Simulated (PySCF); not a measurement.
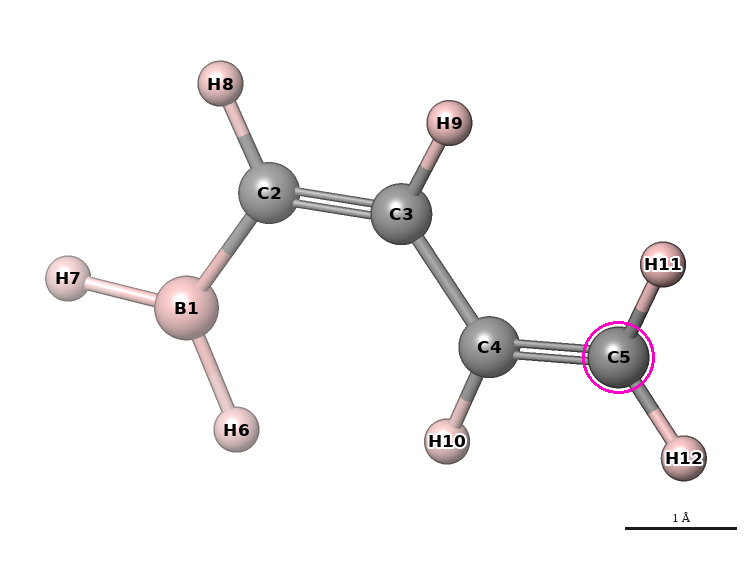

Orthographic view. Distant atoms are faded towards the background colour. Computed geometry: PBE0-D3(BJ)/def2-SVP optimisation. No frequency run is at hand to confirm it as a minimum.

Question: Name the neighbours of the circled atom.

Answer: The circled atom is C5; it is bonded to C4, H11, H12.

Question: What is the shortest path along bonds from the circled atom to H9?

Answer: C5–C4–C3–H9, 3 bonds; through space the two are 2.63 Å apart.

Question: Which atom is nearest the viewer?

Answer: H11, 1.5 Å in front of the mean position.

Time and hardware: the PBE0-D3(BJ)/def2-SVP geometry optimisation behind this (12 atoms in its input) took 57 s of wall time on one thread of Arm Neoverse N1, with a peak memory of 0.43 GiB. The host was shared, so the time is rough.
